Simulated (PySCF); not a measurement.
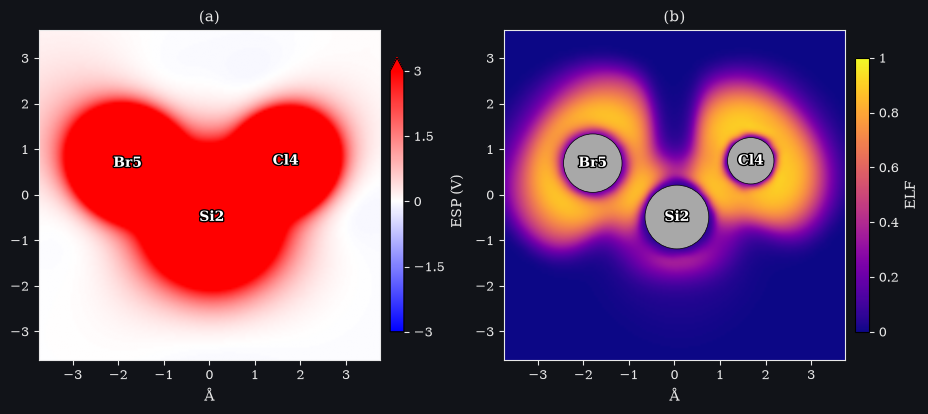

Figure 1: BrCl$_{3}$Si (SMILES Cl[Si](Cl)(Cl)Br). (a) electrostatic potential; (b) ELF on the plane of atoms Cl4, Si2 and Br5. Grey discs cover the atomic cores in the ELF map.

Geometry: PBE0-D3(BJ)/def2-SVP.

Method: PySCF, PBE/pcJ-1 Br:dyall-v2z, SCF density, gas phase, X2C.

```yaml
atoms:
  - { symbol: Cl, position_ang: [-1.3923, -1.5133, -1.3969] }
  - { symbol: Si, position_ang: [-0.7307, -0.1318, -0.0553] }
  - { symbol: Cl, position_ang: [-0.7479, 1.7113, -0.9234] }
  - { symbol: Cl, position_ang: [-1.9706, -0.1190, 1.5615] }
  - { symbol: Br, position_ang: [1.3087, -0.6414, 0.5662] }
```

Question: Describe what can be read from this map.

Answer: Atoms in the plane: Si, Cl and Br. Si–Cl (2.04 Å): the ELF peaks at about 0.85 between the atoms, as expected for a polar covalent bond. Si–Br (2.19 Å): the ELF peaks at about 0.85 between the atoms (a polar covalent bond). The ELF also peaks beside Br5 and Cl4, away from the bonds: lone-pair regions. The potential has no marked negative region in this plane.

Run time: the PBE/pcJ-1 Br:dyall-v2z NMR shielding run behind this (5 atoms in its input) needed 45 s of wall time on one thread of Arm Neoverse V2, with a peak memory of 1 GiB. The host was shared, so the time is rough.
